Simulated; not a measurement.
# Simulated STM of Rh(110)-(1x2)-Pb surface alloy, part 2 of 3

Aim: Tersoff-Hamann images and vacuum spectra of Rh(110)-(1x2)-Pb surface alloy.

Plane-wave DFT, PBE, built-in PAW (the session's first sound run).

So far, work function, upper face (eV): step 2 (relaxation) 4.08.

### Step 3. Band densities for the images

This step: plane-wave DFT, PBE, built-in PAW; Tersoff-Hamann images.

In the Tersoff-Hamann model the current follows the density of the states between the Fermi level and the bias, at the tip's place. That density is a faint tail, so the mesh is dense, empty bands are added and converged tightly, and narrow windows give the spectrum.

Contents of input.yaml:

```yaml
crystal:
  lattice:
    - [7.6, 0.0, 0.0]
    - [0.0, 2.6870057685, 0.0]
    - [0.0, 0.0, 22.738011537]
  atoms:
    - { symbol: Rh, position: [0.0, 0.0, 0.3738233656] }
    - { symbol: Rh, position: [0.5, 0.0, 0.3738233656] }
    - { symbol: Rh, position: [0.25, 0.5, 0.4329095738] }
    - { symbol: Rh, position: [0.75, 0.5, 0.4329095738] }
    - { symbol: Rh, position: [0.0, 0.0, 0.4895118888] }
    - { symbol: Rh, position: [0.5, 0.0, 0.490797697] }
    - { symbol: Rh, position: [0.2513046213, 0.5, 0.5537132743] }
    - { symbol: Rh, position: [0.7486953787, 0.5, 0.5537132743] }
    - { symbol: Rh, position: [0.0, 0.0, 0.6060171354] }
    - { symbol: Pb, position: [0.5, 0.0, 0.6319479497] }
kpoints:
  mp_grid: { grid: [8, 22, 1] }
hamiltonian:
  xc: pbe
scf:
  occupations: { method: fermi_dirac, width: 0.05 }
  convergence: { dr2_threshold: 1.0e-09 }
  n_extra_bands: 22
efield:
  axis: 3
  dipole_correction: true
  ramp_position: 0.97
  ramp_width: 0.06
output:
  band_densities:
    - { e_range: [-0.2, 0] }
    - { e_range: [-0.7, 0] }
    - { e_range: [-1.5, 0] }
    - { e_range: [0, 0.2] }
    - { e_range: [0, 0.7] }
    - { e_range: [0, 1.5] }
    - { e_range: [-2.0, -1.8] }
    - { e_range: [-1.8, -1.6] }
    - { e_range: [-1.6, -1.4] }
    - { e_range: [-1.4, -1.2] }
    - { e_range: [-1.2, -1.0] }
    - { e_range: [-1.0, -0.8] }
    - { e_range: [-0.8, -0.6] }
    - { e_range: [-0.6, -0.4] }
    - { e_range: [-0.4, -0.2] }
    - { e_range: [0.2, 0.4] }
    - { e_range: [0.4, 0.6] }
    - { e_range: [0.6, 0.8] }
    - { e_range: [0.8, 1.0] }
    - { e_range: [1.0, 1.2] }
    - { e_range: [1.2, 1.4] }
    - { e_range: [1.4, 1.6] }
    - { e_range: [1.6, 1.8] }
    - { e_range: [1.8, 2.0] }
  band_residual_tolerance: 0.0001
  dos: { projected: true, e_range: [-5, 4] }
  write_potential: true
  write_density: true
  volumetric_format: npy
```

Launch:

```sh
$ dft run input.yaml --threads 4 --pin off --max-ram 6144MiB --backend cpu --events-out ev --progress --plain --runs-dir out
```

Numbers of over 12 decimals in the logs are rounded to 6 here.

Log:

```text
[...]
Crystal: 10 atoms, lattice volume = 464.338 Å³
Basis set: ecut = 420 eV, 9119 PW (Γ)
Bands: 106, of which v1, the nominal top of the filled ones, is band 84 counted from 1 (83 counted from 0)
Symmetry: 4 space group operations
[...]
k-points: 60 of 176
[...]
SCF iter   1: F=—  HF=-69527.027167 eV  |F-HF|=—  |Δ(HF+E_count)|=         —  Δρ=1.35e-2  dr2=6.52e0  ethr=1.77e-3  p=0.082 e·Å  D=3.18e-2 V/Å  ΔV_dip=-0.72 eV  dr2_dipole=2.00e0  V_vac-E_F(+/−)=3.77/4.49 eV  ⟨swp⟩=8.0  Hψ=29351  notcnv=0  defer=282
[...]
SCF iter  11: F=-69526.936513 eV  HF=-69526.936513 eV  |F-HF|=2.47e-9  |Δ(HF+E_count)|=   3.14e-8  Δρ=2.58e-7  dr2=5.60e-10  ethr=1.00e-12  p=0.053 e·Å  D=2.07e-2 V/Å  ΔV_dip=-0.47 eV  dr2_dipole=3.85e-11  V_vac-E_F(+/−)=4.08/4.55 eV  ⟨swp⟩=19.2  Hψ=29309  notcnv=0
SCF 1 converged in 11 iterations: F = -69526.936513 eV  dr2 = 5.60e-10
[...]
SCF converged after 11 iterations
Free energy (F): -69526.936513 eV
[...]
Internal energy: -69526.800184 eV  (E = F + TS)
E sigma→0 (E₀):  -69526.868348 eV
Entropy (-TS):   -0.136329 eV (-13.633 meV/atom)
Fermi energy:    3.733669 eV
Dipole field:    D = 0.020718 V/Å  (p = 0.053165 e·Å, saw-weighted, corrected)
Work function:   Φ+ = 4.0815 eV   Φ− = 4.5526 eV
[...]
--- Band table (eV; the first three rows and the last of 60) ---
  k-point 0: bands = [... 80 lower, 3.1236, 3.5826, 3.5924, 3.6113, 3.7791, 3.8790, 3.9231, 4.0466, ... 18 higher]
  k-point 1: bands = [... 80 lower, 3.2422, 3.5174, 3.5210, 3.5527, 3.6943, 3.7953, 3.8955, 3.9574, ... 18 higher]
  k-point 2: bands = [... 80 lower, 3.1985, 3.3022, 3.4351, 3.4653, 3.6046, 3.6865, 3.8182, 3.8388, ... 18 higher]
  k-point 59: bands = [... 80 lower, 3.8501, 3.9735, 4.1601, 4.2841, 4.4356, 4.5070, 4.5272, 4.6239, ... 18 higher]
--- Band densities, each state counted as filled ---
  window                                       electrons  max residual (eV)  cut levels
  e_range: [-0.2, 0]                            3.761364             4.9e-6           0
  e_range: [-0.7, 0]                           12.034091             4.9e-6           0
  e_range: [-1.5, 0]                           24.420455             4.9e-6           0
  e_range: [0, 0.2]                             3.318182             4.6e-5           0
  e_range: [0, 0.7]                            11.397727             4.9e-5           0
  e_range: [0, 1.5]                            15.670455             4.9e-5           0
  e_range: [-2, -1.8]                           3.215909             2.4e-6           0
  e_range: [-1.8, -1.6]                         2.193182             2.5e-6           0
  e_range: [-1.6, -1.4]                         3.147727             2.3e-6           0
  e_range: [-1.4, -1.2]                         2.806818             2.2e-6           0
  e_range: [-1.2, -1]                           3.022727             2.3e-6           0
  e_range: [-1, -0.8]                           3.170455             2.4e-6           0
  e_range: [-0.8, -0.6]                         3.272727             2.6e-6           0
  e_range: [-0.6, -0.4]                         3.318182             2.8e-6           0
  e_range: [-0.4, -0.2]                         3.409091             2.8e-6           0
  e_range: [0.2, 0.4]                           3.250000             4.8e-5           0
  e_range: [0.4, 0.6]                           3.068182             4.9e-5           0
  e_range: [0.6, 0.8]                           3.102273             4.0e-5           0
  e_range: [0.8, 1]                             1.113636             4.8e-5           0
  e_range: [1, 1.2]                             0.670455             4.7e-5           0
  e_range: [1.2, 1.4]                           0.829545             3.3e-5           0
  e_range: [1.4, 1.6]                           0.636364             3.1e-5           0
  e_range: [1.6, 1.8]                           0.693182             3.4e-5           0
  e_range: [1.8, 2]                             0.511364             2.8e-5           0
```

Wall time 81 s (4 threads of Intel Xeon Platinum 8488C (Sapphire Rapids), shared host); peak memory 3.3 GiB; 5.2 min of CPU time.

In the SCF lines HF is the Harris–Foulkes energy and dr2 the Hartree energy of the density residual, in eV; the loop may stop once dr2 is under the threshold and the program's other checks hold. Hψ counts applications of the Hamiltonian.

This step gave:

```yaml
energy_at_zero_smearing: -69526.8683 eV
work_function_lower_face: 4.553 eV
dipole_along_the_normal: 0.05316 e·Å
decay_constant_at_minus_0p2_v: 1.134 Å⁻¹
decay_constant_at_minus_0p7_v: 1.146 Å⁻¹
decay_constant_at_minus_1p5_v: 1.181 Å⁻¹
decay_constant_at_plus_0p2_v: 1.087 Å⁻¹
decay_constant_at_plus_0p7_v: 1.038 Å⁻¹
decay_constant_at_plus_1p5_v: 0.9831 Å⁻¹
step_between_the_vacuum_levels: -0.4711 eV
```

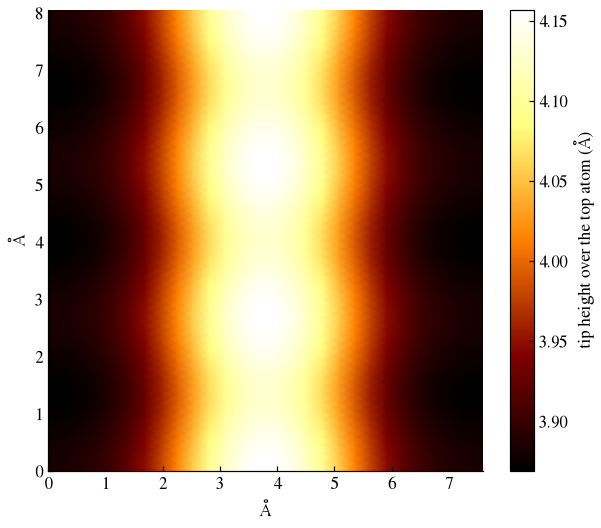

Tip height over the top atom over a1 and a2. Constant current at the density 4.376e-06 e/Å^3, sample bias +0.2 V. The cell is repeated, with its origin at the lower left corner.

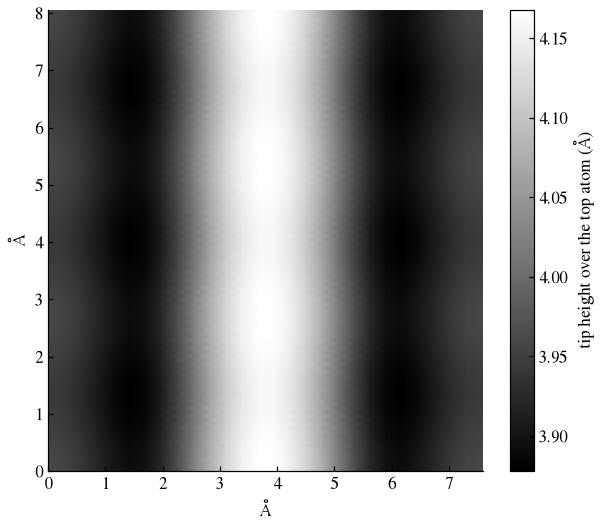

Tip height over the top atom over a1 and a2. Constant current at the density 2.803e-05 e/Å^3, sample bias +0.7 V. The cell is repeated, with its origin at the lower left corner.

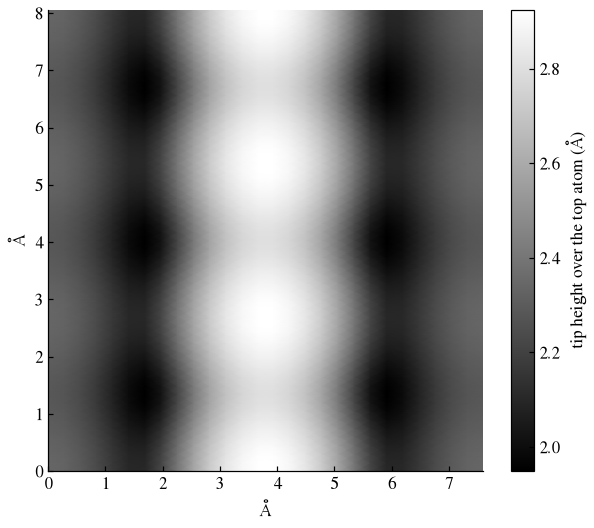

Tip height over the top atom over a1 and a2. Constant current at the density 5.179e-04 e/Å^3, sample bias -0.7 V. The cell is repeated, with its origin at the lower left corner.

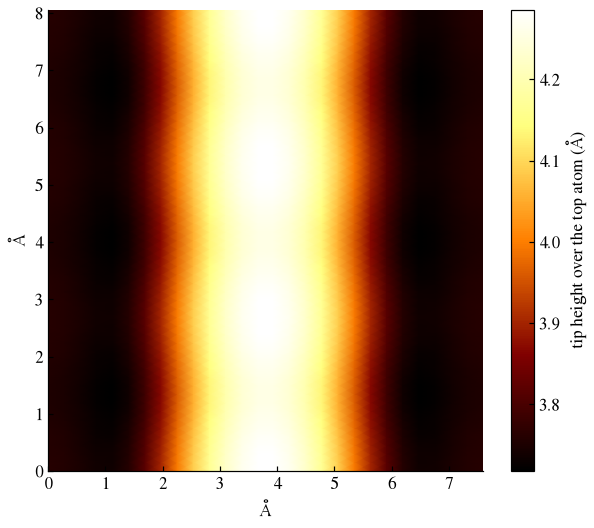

Tip height over the top atom over a1 and a2. Constant current at the density 1.782e-05 e/Å^3, sample bias -0.7 V. The cell is repeated, with its origin at the lower left corner.

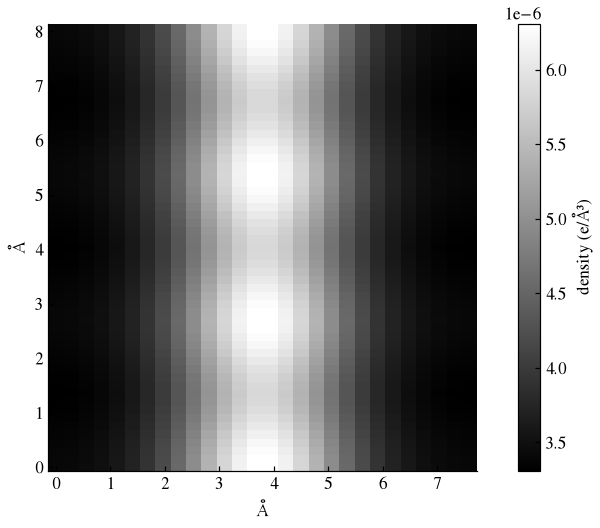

Density over a1 and a2. Constant height 4 Å over the top atom, sample bias +0.2 V. The cell is repeated, with its origin at the lower left corner.

Table of local density of states 4 A over the top atom by energy, zero at the Fermi level; values in e/(Å³ eV):

```
energy (eV)  mean over the cell  over Pb (atom 10)  over Rh (atom 9)
      -1.90              6.2e-6             1.6e-5            9.8e-7
      -1.70              2.1e-6             5.3e-6            7.1e-7
      -1.50              6.5e-6             1.5e-5            2.4e-6
      -1.30              6.8e-6             1.5e-5            3.8e-6
      -1.10              8.2e-6             1.9e-5            4.8e-6
      -0.90              1.3e-5             3.1e-5            5.9e-6
      -0.70              1.6e-5             3.0e-5            1.1e-5
      -0.50              3.3e-5             6.7e-5            1.9e-5
      -0.30              2.5e-5             4.8e-5            1.7e-5
      -0.10              2.2e-5             4.7e-5            9.2e-6
       0.10              2.2e-5             3.2e-5            1.7e-5
       0.30              4.0e-5             4.6e-5            3.8e-5
       0.50              4.3e-5             5.5e-5            4.7e-5
       0.70              6.5e-5             1.3e-4            4.4e-5
       0.90              6.1e-5             1.2e-4            3.2e-5
       1.10              5.6e-5             1.1e-4            2.5e-5
       1.30              1.0e-4             2.0e-4            3.7e-5
       1.50              8.1e-5             1.5e-4            3.8e-5
       1.70              1.1e-4             2.0e-4            4.2e-5
       1.90              1.4e-4             2.3e-4            7.4e-5
```

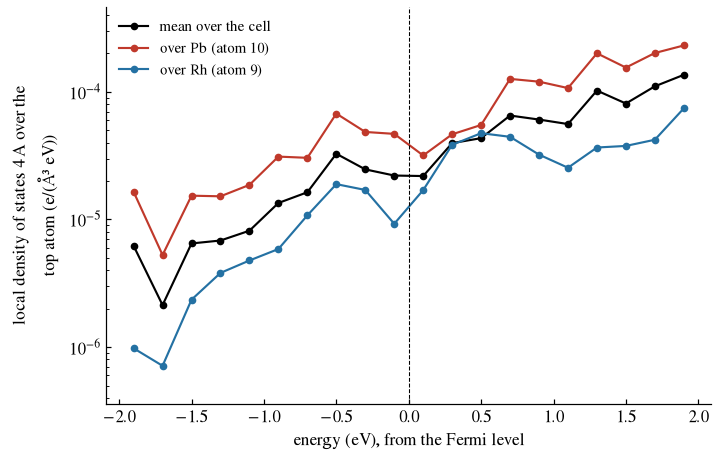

Local density of states 4 A over the top atom, plotted against energy.

States from -1.5 to 0 eV. The planar mean of the window's density by height over the top atom:

```
height over the top atom (Å)  planar mean of the window's density (e/Å³)
                        1.50                                     0.00766
                        1.75                                     0.00455
                        2.00                                     0.00263
                        2.25                                     0.00150
                        2.50                                      8.5e-4
                        2.75                                      4.8e-4
                        3.00                                      2.7e-4
                        3.25                                      1.5e-4
                        3.50                                      8.3e-5
                        3.75                                      4.6e-5
                        4.00                                      2.6e-5
                        4.25                                      1.4e-5
                        4.50                                      7.8e-6
                        4.75                                      4.3e-6
                        5.00                                      2.4e-6
                        5.25                                      1.3e-6
                        5.50                                      7.3e-7
                        5.75                                      4.0e-7
                        6.00                                      2.2e-7
                        6.25                                      1.2e-7
                        6.50                                      6.8e-8
                        6.75                                      3.8e-8
```

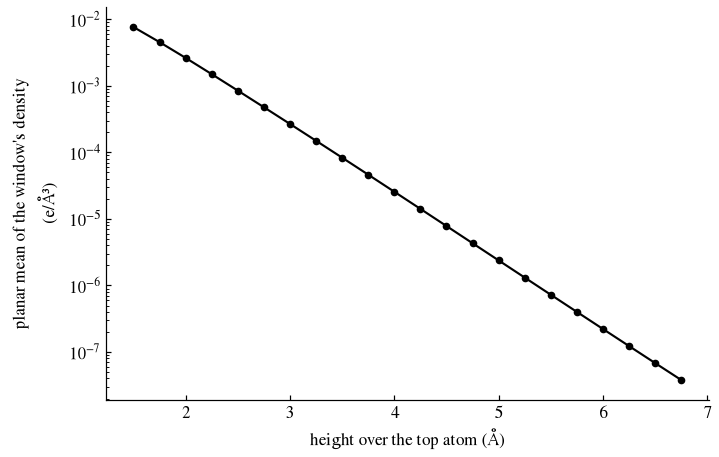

Planar mean of the window's density, plotted against height over the top atom.

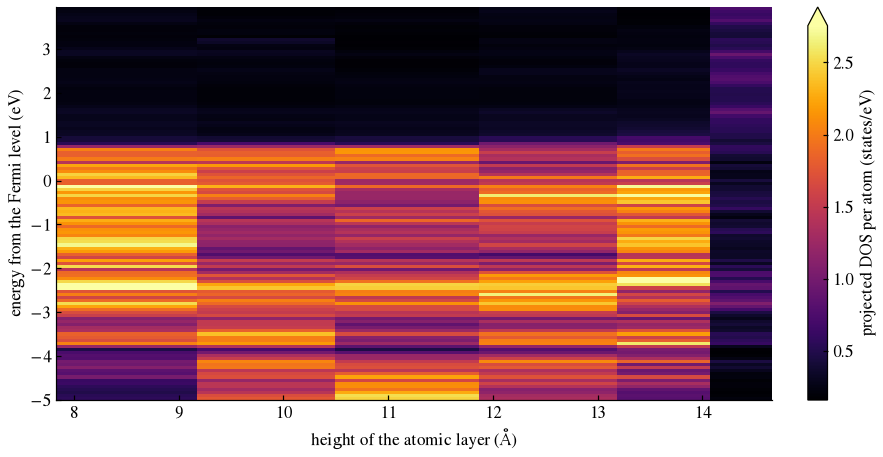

Projected DOS per atom over height of the atomic layer and energy from the Fermi level. Layers: Rh2 Rh2 Rh2 Rh2 Rh Pb from below.

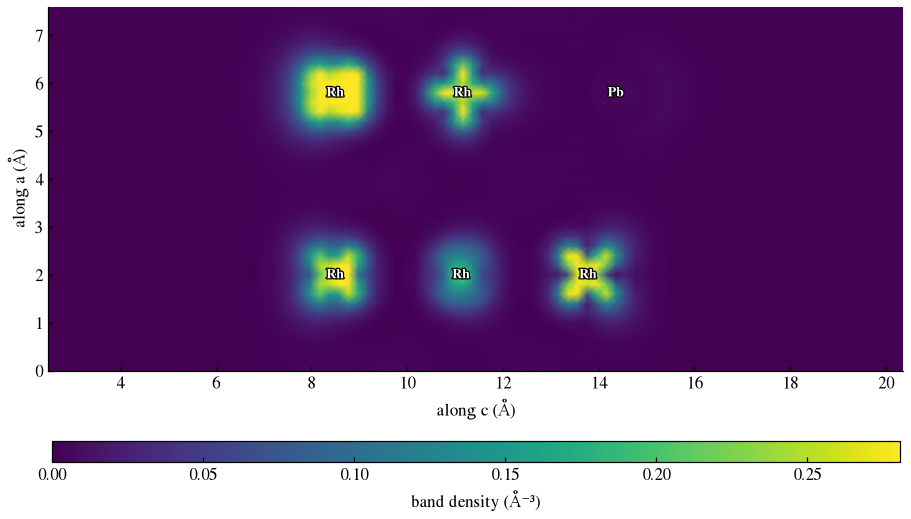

Band density in the ca plane at fractional y = 0.000, with atoms of Rh and Pb within 0.2 Å of it. The map starts off the cell's origin, so that atoms lie inside it. The far vacuum is left out of the map.

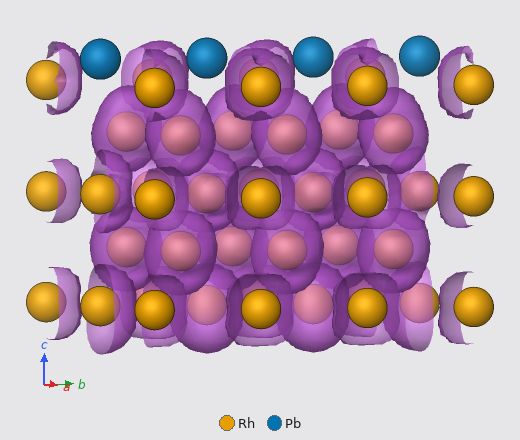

Surface of band density = 0.036 Å⁻³, which holds about 70 % of the integral of its size. 1×3×1 cells are drawn.

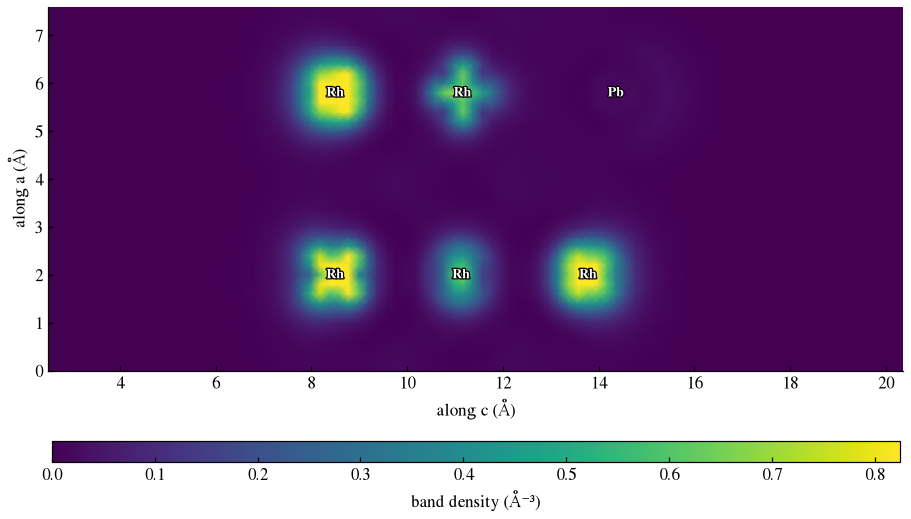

Band density in the ca plane at fractional y = 0.000, with atoms of Rh and Pb within 0.2 Å of it. The map starts off the cell's origin, so that atoms lie inside it. The far vacuum is left out of the map.

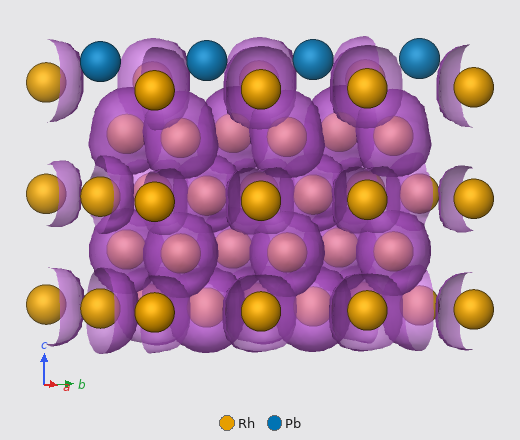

Surface of band density = 0.099 Å⁻³, which holds about 70 % of the integral of its size. 1×3×1 cells are drawn.

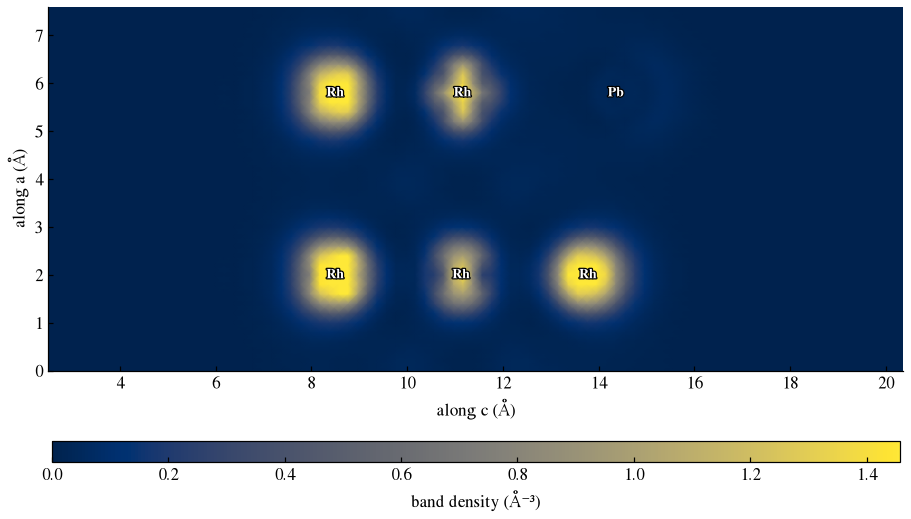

Band density in the ca plane at fractional y = 0.000, with atoms of Rh and Pb within 0.2 Å of it. The map starts off the cell's origin, so that atoms lie inside it. The far vacuum is left out of the map.

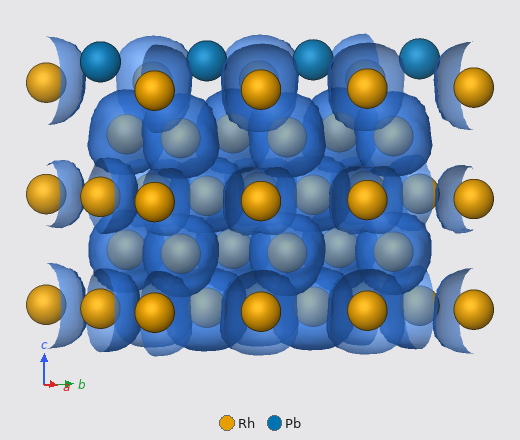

Surface of band density = 0.18 Å⁻³, which holds about 70 % of the integral of its size. 1×3×1 cells are drawn.

By hand: a state at energy E under a flat barrier decays with κ = 0.512 √(barrier in eV) Å⁻¹. For the window at +0.2 V the mean barrier is 4.08 − (+0.10) = 3.98 eV, so κ = 1.02 Å⁻¹ for states at the zone centre; the fit gives 1.09 Å⁻¹. It is larger, as for states with momentum along the surface, which decay faster.

Over the biases and setpoints the corrugation runs from 0.29 to 1.0 Å.

(Part 2 of 3 ends here.)

[Logs are printed without paths, hosts, clocks, repeated set-up lines and the standing remarks that a program may print on its own settings, such as how far it seeks lower states.]

[Hosts, paths, dates, database ids (printed as entryN), source tags and the programs' standing remarks are cut or masked in the printed files.]
